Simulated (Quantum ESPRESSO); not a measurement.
# BP(110), H on both faces: a series in the number of layers, part 7 of 12

What law, if any, do the results for BP(110), H on both faces follow against the number of layers?

Quantum ESPRESSO 7.5; plane-wave DFT, PBE, GBRV ultrasoft pseudopotentials.

So far. Step 8 (Potential by pp.x, 3 layers): The slope in the vacuum is 0.100 eV/Å for an applied 0.10 V/Å, as it should be. Step 10 (Band structure, 3 layers): Along this path the valence top lies at Γ and the conduction bottom at Γ.

## 11. Relaxing the ions, 4 layers

System of this step: BP(110), H on both faces, 4 layers. The cell holds 12 atoms: 4 H, 4 B and 4 P. Its edges and angles: a = 4.545 Å, b = 3.215 Å, c = 23.145 Å, α = 90.0°, β = 90.0°, γ = 90.0°. It derives from BP. Vacuum lies along c.

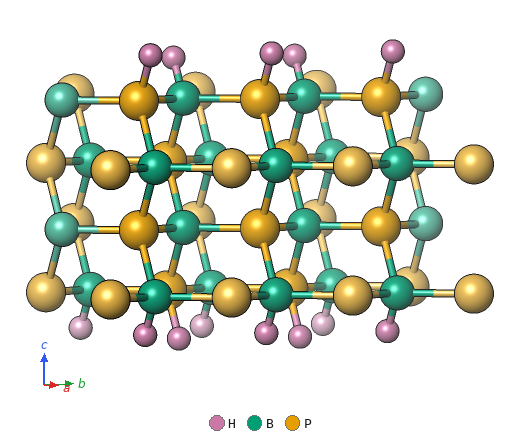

The cell of this step (hydrogen pink, boron teal, phosphorus orange). 1×2×1 cells are drawn. Some periodic images of atoms are drawn too.

The input, m1.relax.in:

```
&control
  prefix = 'm1.relax'
  outdir = './out'
  pseudo_dir = './pseudo'
  nstep = 80
  forc_conv_thr = 0.0006
  calculation = 'relax'
/
&system
  ibrav = 0
  nat = 12
  ntyp = 3
  ecutwfc = 40
  ecutrho = 200
  occupations = 'smearing'
  smearing = 'fd'
  degauss = 0.002
/
&electrons
  conv_thr = 1e-08
  mixing_beta = 0.4
  electron_maxstep = 120
  mixing_mode = 'plain'
/
&ions
/
ATOMIC_SPECIES
  H   1.0080  h_pbe_v1.4.uspp.F.UPF
  B   10.8100  b_pbe_v1.4.uspp.F.UPF
  P   30.9738  p_pbe_v1.5.uspp.F.UPF
CELL_PARAMETERS angstrom
  4.54541306200000 0.00000000000000 0.00000000000000
  0.00000000000000 3.21512276000000 0.00000000000000
  0.00000000000000 0.00000000000000 23.14525222318571
ATOMIC_POSITIONS crystal
  H   0.431452941700 0.500000000000 0.345405485270
  H   0.847731797100 0.000000000000 0.353513629205
  B   0.000000000000 0.000000000000 0.395816988869
  P   0.250000000000 0.500000000000 0.395816988869
  B   0.500000000000 0.500000000000 0.465272329623
  P   0.750000000000 0.000000000000 0.465272329623
  B   0.000000000000 0.000000000000 0.534727670377
  P   0.250000000000 0.500000000000 0.534727670377
  B   0.500000000000 0.500000000000 0.604183011131
  P   0.750000000000 0.000000000000 0.604183011131
  H   0.347731797100 0.500000000000 0.646486370795
  H   0.931452941700 0.000000000000 0.654594514730
K_POINTS automatic
  4 6 1 0 0 0
```

The run is started by

```
OMP_NUM_THREADS=1 mpirun -n 4 pw.x -nk 2 -in m1.relax.in > m1.relax.out
```

The program printed:

```text
[banner, memory and clock lines left out]
Program PWSCF v.7.5 starts
[...]
Message from routine setup:
[...]
number of electrons       =        36.00
     number of Kohn-Sham states=           22
     kinetic-energy cutoff     =      40.0000  Ry
     charge density cutoff     =     200.0000  Ry
[...]
number of k points=    12  Fermi-Dirac smearing, width (Ry)=  0.0020
[...]
Dense  grid:   109089 G-vectors     FFT dimensions: (  40,  30, 200)
[...]
negative rho (up, down):  1.486E-04 0.000E+00
     Starting wfcs are   36 randomized atomic wfcs
[...]
negative rho (up, down):  2.042E-04 0.000E+00
[...]
estimated scf accuracy    <       0.92052942 Ry
[...]
negative rho (up, down):  2.655E-04 0.000E+00
[...]
estimated scf accuracy    <       0.13906605 Ry
[...]
negative rho (up, down):  3.426E-04 0.000E+00
[...]
estimated scf accuracy    <       0.01894644 Ry
[...]
negative rho (up, down):  3.920E-04 0.000E+00
[...]
estimated scf accuracy    <       0.00293823 Ry
[...]
negative rho (up, down):  4.082E-04 0.000E+00
[...]
estimated scf accuracy    <       0.00040726 Ry
[...]
negative rho (up, down):  4.204E-04 0.000E+00
[...]
estimated scf accuracy    <       0.00006329 Ry
[...]
negative rho (up, down):  4.270E-04 0.000E+00
[...]
estimated scf accuracy    <       0.00001660 Ry
[...]
negative rho (up, down):  4.296E-04 0.000E+00
[...]
estimated scf accuracy    <       0.00000035 Ry
[...]
negative rho (up, down):  4.313E-04 0.000E+00
[...]
estimated scf accuracy    <       0.00000143 Ry
[...]
negative rho (up, down):  4.322E-04 0.000E+00
[...]
estimated scf accuracy    <       0.00000003 Ry
[...]
negative rho (up, down):  4.336E-04 0.000E+00
[...]
the Fermi energy is     0.7644 ev
!    total energy              =     -92.55946551 Ry
     estimated scf accuracy    <          4.7E-09 Ry
     smearing contrib. (-TS)   =      -0.00000000 Ry
     internal energy E=F+TS    =     -92.55946551 Ry
[...]
one-electron contribution =   -1045.47970792 Ry
     hartree contribution      =     531.05737379 Ry
     xc contribution           =     -38.65636712 Ry
     ewald contribution        =     460.51923574 Ry
     convergence has been achieved in  11 iterations
     negative rho (up, down):  4.336E-04 0.000E+00
[...]
Total force =     0.059569     Total SCF correction =     0.000066
[...]
negative rho (up, down):  4.350E-04 0.000E+00
[...]
negative rho (up, down):  4.339E-04 0.000E+00
[...]
estimated scf accuracy    <       0.00024148 Ry
[...]
negative rho (up, down):  4.339E-04 0.000E+00
[...]
estimated scf accuracy    <       0.00006539 Ry
[...]
negative rho (up, down):  4.340E-04 0.000E+00
[...]
estimated scf accuracy    <       0.00001571 Ry
[...]
negative rho (up, down):  4.343E-04 0.000E+00
[...]
estimated scf accuracy    <       0.00000145 Ry
[...]
negative rho (up, down):  4.345E-04 0.000E+00
[...]
estimated scf accuracy    <       0.00000025 Ry
[...]
negative rho (up, down):  4.346E-04 0.000E+00
[...]
estimated scf accuracy    <       0.00000002 Ry
[...]
negative rho (up, down):  4.348E-04 0.000E+00
[...]
the Fermi energy is     0.7517 ev
!    total energy              =     -92.56185393 Ry
     estimated scf accuracy    <          2.9E-09 Ry
     smearing contrib. (-TS)   =      -0.00000000 Ry
     internal energy E=F+TS    =     -92.56185393 Ry
[...]
one-electron contribution =   -1046.68545919 Ry
     hartree contribution      =     531.62127561 Ry
     xc contribution           =     -38.65291425 Ry
     ewald contribution        =     461.15524391 Ry
     convergence has been achieved in   7 iterations
     negative rho (up, down):  4.348E-04 0.000E+00
[...]
Total force =     0.029509     Total SCF correction =     0.000048
[...]
negative rho (up, down):  4.365E-04 0.000E+00
[...]
negative rho (up, down):  4.357E-04 0.000E+00
[...]
estimated scf accuracy    <       0.00019939 Ry
[...]
negative rho (up, down):  4.357E-04 0.000E+00
[...]
estimated scf accuracy    <       0.00005992 Ry
[...]
negative rho (up, down):  4.354E-04 0.000E+00
[...]
estimated scf accuracy    <       0.00001287 Ry
[...]
negative rho (up, down):  4.354E-04 0.000E+00
[...]
estimated scf accuracy    <       0.00000160 Ry
[...]
negative rho (up, down):  4.355E-04 0.000E+00
[...]
estimated scf accuracy    <       0.00000021 Ry
[...]
negative rho (up, down):  4.356E-04 0.000E+00
[...]
estimated scf accuracy    <       0.00000002 Ry
[...]
negative rho (up, down):  4.358E-04 0.000E+00
[...]
the Fermi energy is     0.7462 ev
!    total energy              =     -92.56304705 Ry
     estimated scf accuracy    <          1.3E-09 Ry
     smearing contrib. (-TS)   =      -0.00000000 Ry
     internal energy E=F+TS    =     -92.56304705 Ry
[...]
one-electron contribution =   -1047.69613808 Ry
     hartree contribution      =     532.10389639 Ry
     xc contribution           =     -38.66283202 Ry
     ewald contribution        =     461.69202666 Ry
     convergence has been achieved in   7 iterations
     negative rho (up, down):  4.358E-04 0.000E+00
[...]
Total force =     0.022370     Total SCF correction =     0.000037
[...]
negative rho (up, down):  4.373E-04 0.000E+00
[...]
negative rho (up, down):  4.366E-04 0.000E+00
[...]
estimated scf accuracy    <       0.00019573 Ry
[...]
negative rho (up, down):  4.365E-04 0.000E+00
[...]
estimated scf accuracy    <       0.00005792 Ry
[...]
negative rho (up, down):  4.362E-04 0.000E+00
[...]
estimated scf accuracy    <       0.00001305 Ry
[...]
negative rho (up, down):  4.361E-04 0.000E+00
[...]
estimated scf accuracy    <       0.00000125 Ry
[...]
negative rho (up, down):  4.363E-04 0.000E+00
[...]
estimated scf accuracy    <       0.00000030 Ry
[...]
negative rho (up, down):  4.364E-04 0.000E+00
[...]
estimated scf accuracy    <       0.00000008 Ry
[...]
negative rho (up, down):  4.364E-04 0.000E+00
[...]
estimated scf accuracy    <       0.00000005 Ry
[...]
negative rho (up, down):  4.365E-04 0.000E+00
[...]
estimated scf accuracy    <          2.1E-09 Ry
[...]
negative rho (up, down):  4.365E-04 0.000E+00
[...]
estimated scf accuracy    <          2.8E-09 Ry
[...]
negative rho (up, down):  4.366E-04 0.000E+00
[...]
the Fermi energy is     0.7446 ev
[...]
hartree contribution      =     534.38626239 Ry
     xc contribution           =     -38.70510524 Ry
     ewald contribution        =     464.05635466 Ry
     convergence has been achieved in   9 iterations
     negative rho (up, down):  4.368E-04 0.000E+00
[...]
Total force =     0.007320     Total SCF correction =     0.000005
[...]
negative rho (up, down):  4.375E-04 0.000E+00
[...]
negative rho (up, down):  4.371E-04 0.000E+00
[...]
estimated scf accuracy    <       0.00002433 Ry
[...]
negative rho (up, down):  4.369E-04 0.000E+00
[...]
estimated scf accuracy    <       0.00000596 Ry
[...]
negative rho (up, down):  4.367E-04 0.000E+00
[...]
estimated scf accuracy    <       0.00000164 Ry
[...]
negative rho (up, down):  4.366E-04 0.000E+00
[...]
estimated scf accuracy    <       0.00000017 Ry
[...]
negative rho (up, down):  4.366E-04 0.000E+00
[...]
estimated scf accuracy    <       0.00000004 Ry
[...]
negative rho (up, down):  4.366E-04 0.000E+00
[...]
estimated scf accuracy    <       0.00000001 Ry
[...]
negative rho (up, down):  4.366E-04 0.000E+00
[...]
estimated scf accuracy    <          2.1E-10 Ry
[...]
negative rho (up, down):  4.366E-04 0.000E+00
[...]
estimated scf accuracy    <          3.5E-10 Ry
[...]
negative rho (up, down):  4.367E-04 0.000E+00
[...]
the Fermi energy is     0.7307 ev
!    total energy              =     -92.56454945 Ry
     estimated scf accuracy    <          9.4E-11 Ry
     smearing contrib. (-TS)   =      -0.00000000 Ry
     internal energy E=F+TS    =     -92.56454945 Ry
[...]
one-electron contribution =   -1053.18892947 Ry
     hartree contribution      =     534.82526832 Ry
     xc contribution           =     -38.70681230 Ry
     ewald contribution        =     464.50592401 Ry
     convergence has been achieved in   9 iterations
     negative rho (up, down):  4.367E-04 0.000E+00
[...]
Total force =     0.005173     Total SCF correction =     0.000026
[...]
negative rho (up, down):  4.371E-04 0.000E+00
[...]
negative rho (up, down):  4.367E-04 0.000E+00
[...]
estimated scf accuracy    <       0.00001252 Ry
[...]
negative rho (up, down):  4.365E-04 0.000E+00
[...]
estimated scf accuracy    <       0.00000306 Ry
[...]
negative rho (up, down):  4.364E-04 0.000E+00
[...]
estimated scf accuracy    <       0.00000082 Ry
[...]
negative rho (up, down):  4.363E-04 0.000E+00
[...]
estimated scf accuracy    <       0.00000010 Ry
[...]
negative rho (up, down):  4.363E-04 0.000E+00
[...]
estimated scf accuracy    <       0.00000002 Ry
[...]
negative rho (up, down):  4.363E-04 0.000E+00
[...]
estimated scf accuracy    <          3.1E-09 Ry
[...]
negative rho (up, down):  4.363E-04 0.000E+00
[...]
estimated scf accuracy    <          1.4E-10 Ry
[...]
negative rho (up, down):  4.363E-04 0.000E+00
[...]
the Fermi energy is     0.7282 ev
!    total energy              =     -92.56458556 Ry
     estimated scf accuracy    <          4.4E-12 Ry
     smearing contrib. (-TS)   =      -0.00000000 Ry
     internal energy E=F+TS    =     -92.56458556 Ry
[...]
one-electron contribution =   -1053.81335846 Ry
     hartree contribution      =     535.13401943 Ry
     xc contribution           =     -38.70832852 Ry
     ewald contribution        =     464.82308200 Ry
     convergence has been achieved in   8 iterations
     negative rho (up, down):  4.363E-04 0.000E+00
[...]
Total force =     0.004278     Total SCF correction =     0.000001
[...]
negative rho (up, down):  4.367E-04 0.000E+00
[...]
negative rho (up, down):  4.362E-04 0.000E+00
[...]
estimated scf accuracy    <       0.00001429 Ry
[...]
negative rho (up, down):  4.359E-04 0.000E+00
[...]
estimated scf accuracy    <       0.00000289 Ry
[...]
negative rho (up, down):  4.358E-04 0.000E+00
[...]
estimated scf accuracy    <       0.00000086 Ry
[...]
negative rho (up, down):  4.357E-04 0.000E+00
[...]
estimated scf accuracy    <       0.00000011 Ry
[...]
negative rho (up, down):  4.357E-04 0.000E+00
[...]
estimated scf accuracy    <       0.00000002 Ry
[...]
negative rho (up, down):  4.357E-04 0.000E+00
[...]
estimated scf accuracy    <          9.5E-09 Ry
[...]
negative rho (up, down):  4.357E-04 0.000E+00
[...]
the Fermi energy is     0.7266 ev
!    total energy              =     -92.56461779 Ry
     estimated scf accuracy    <          8.8E-11 Ry
     smearing contrib. (-TS)   =      -0.00000000 Ry
     internal energy E=F+TS    =     -92.56461779 Ry
[...]
one-electron contribution =   -1054.41453826 Ry
     hartree contribution      =     535.43234055 Ry
     xc contribution           =     -38.71116033 Ry
     ewald contribution        =     465.12874025 Ry
     convergence has been achieved in   7 iterations
     negative rho (up, down):  4.357E-04 0.000E+00
[...]
Total force =     0.004261     Total SCF correction =     0.000009
[...]
negative rho (up, down):  4.360E-04 0.000E+00
[...]
negative rho (up, down):  4.354E-04 0.000E+00
[...]
estimated scf accuracy    <       0.00001790 Ry
[...]
negative rho (up, down):  4.350E-04 0.000E+00
[...]
estimated scf accuracy    <       0.00000321 Ry
[...]
negative rho (up, down):  4.348E-04 0.000E+00
[...]
estimated scf accuracy    <       0.00000091 Ry
[...]
negative rho (up, down):  4.347E-04 0.000E+00
[...]
estimated scf accuracy    <       0.00000014 Ry
[...]
negative rho (up, down):  4.346E-04 0.000E+00
[...]
estimated scf accuracy    <       0.00000002 Ry
[...]
negative rho (up, down):  4.346E-04 0.000E+00
[...]
estimated scf accuracy    <          7.5E-09 Ry
[...]
negative rho (up, down):  4.346E-04 0.000E+00
[...]
estimated scf accuracy    <          1.3E-10 Ry
[...]
negative rho (up, down):  4.346E-04 0.000E+00
[...]
the Fermi energy is     0.7259 ev
!    total energy              =     -92.56464649 Ry
     estimated scf accuracy    <          3.0E-11 Ry
     smearing contrib. (-TS)   =      -0.00000000 Ry
     internal energy E=F+TS    =     -92.56464649 Ry
[...]
one-electron contribution =   -1054.98207517 Ry
     hartree contribution      =     535.71548916 Ry
     xc contribution           =     -38.71551110 Ry
     ewald contribution        =     465.41745062 Ry
     convergence has been achieved in   8 iterations
     negative rho (up, down):  4.346E-04 0.000E+00
[...]
Total force =     0.003829     Total SCF correction =     0.000005
[...]
negative rho (up, down):  4.348E-04 0.000E+00
[...]
negative rho (up, down):  4.344E-04 0.000E+00
[...]
estimated scf accuracy    <       0.00001030 Ry
[...]
negative rho (up, down):  4.340E-04 0.000E+00
[...]
estimated scf accuracy    <       0.00000169 Ry
[...]
negative rho (up, down):  4.338E-04 0.000E+00
[...]
estimated scf accuracy    <       0.00000040 Ry
[...]
negative rho (up, down):  4.337E-04 0.000E+00
[...]
estimated scf accuracy    <       0.00000007 Ry
[...]
negative rho (up, down):  4.337E-04 0.000E+00
[...]
estimated scf accuracy    <          9.3E-09 Ry
[...]
negative rho (up, down):  4.337E-04 0.000E+00
[...]
estimated scf accuracy    <          2.3E-09 Ry
[...]
negative rho (up, down):  4.336E-04 0.000E+00
[...]
the Fermi energy is     0.7263 ev
!    total energy              =     -92.56466330 Ry
     estimated scf accuracy    <          6.3E-11 Ry
     smearing contrib. (-TS)   =      -0.00000000 Ry
     internal energy E=F+TS    =     -92.56466330 Ry
[...]
one-electron contribution =   -1055.28803913 Ry
     hartree contribution      =     535.86977526 Ry
     xc contribution           =     -38.71929096 Ry
     ewald contribution        =     465.57289152 Ry
     convergence has been achieved in   7 iterations
     negative rho (up, down):  4.336E-04 0.000E+00
[...]
```

It took 3.1 min on 4 MPI ranks of Arm Neoverse V2, shared host; peak memory 0.72 GiB.

The steps of the relaxation:

| step | energy less that of the first step (eV) | largest force (eV/Å) |
| --- | --- | --- |
| 1 | 0.0000 | 0.7804 |
| 2 | -0.0325 | 0.3833 |
| 3 | -0.0487 | 0.3411 |
| 4 | -0.0587 | 0.1837 |
| 5 | -0.0635 | 0.1589 |
| 6 | -0.0665 | 0.1173 |
| 7 | -0.0683 | 0.0728 |
| 8 | -0.0692 | 0.0553 |
| 9 | -0.0697 | 0.0450 |
| 10 | -0.0701 | 0.0453 |
| 11 | -0.0705 | 0.0343 |
| 12 | -0.0707 | 0.0242 |
| 13 | -0.0708 | 0.0125 |

The atoms that moved most (Å):

| atom | dx | dy | dz | length |
| --- | --- | --- | --- | --- |
| H1 | -0.040 | 0.000 | 0.055 | 0.069 |
| H12 | -0.040 | 0.000 | -0.055 | 0.069 |
| P4 | -0.029 | 0.000 | 0.056 | 0.063 |
| P10 | -0.029 | 0.000 | -0.056 | 0.063 |
| H11 | 0.022 | 0.000 | 0.017 | 0.028 |
| H2 | 0.022 | 0.000 | -0.017 | 0.028 |
| B5 | 0.018 | 0.000 | 0.000 | 0.018 |
| B7 | 0.018 | 0.000 | 0.000 | 0.018 |

Final coordinates:

```cif
data_structure
_symmetry_space_group_name_H-M 'P 1'
_symmetry_Int_Tables_number 1
_cell_length_a 4.5454
_cell_length_b 3.2151
_cell_length_c 23.1453
_cell_angle_alpha 90.000
_cell_angle_beta 90.000
_cell_angle_gamma 90.000
_cell_volume 338.25
loop_
_atom_site_label
_atom_site_type_symbol
_atom_site_fract_x
_atom_site_fract_y
_atom_site_fract_z
_atom_site_occupancy
H1 H 0.42260 0.50000 0.34780 1
H2 H 0.85263 0.00000 0.35278 1
B3 B 0.00314 0.00000 0.39592 1
P4 P 0.24360 0.50000 0.39822 1
B5 B 0.50403 0.50000 0.46526 1
P6 P 0.75318 0.00000 0.46517 1
B7 B 0.00403 0.00000 0.53474 1
P8 P 0.25318 0.50000 0.53483 1
B9 B 0.50314 0.50000 0.60408 1
P10 P 0.74360 0.00000 0.60178 1
H11 H 0.35263 0.50000 0.64722 1
H12 H 0.92260 0.00000 0.65220 1
```

The relaxation lowers the energy by 6 meV an atom.

This step gave:

| Quantity | Value |
| --- | --- |
| free energy | -1259.4065 eV |
| Fermi energy | 0.7269 eV |

[end of part 7 of 12]

[Logs are printed without paths, hosts, clocks, repeated set-up lines and the standing remarks that a program may print on its own settings, such as how far it seeks lower states.]

[Hosts, paths, dates, database ids (printed as entryN), source tags and the programs' standing remarks are cut or masked in the printed files.]

[Maps of the electrostatic potential energy from the unnamed code leave out the sawtooth potential of an applied field or a dipole correction, so their vacuum need not be flat; planar profiles and work functions include it.]
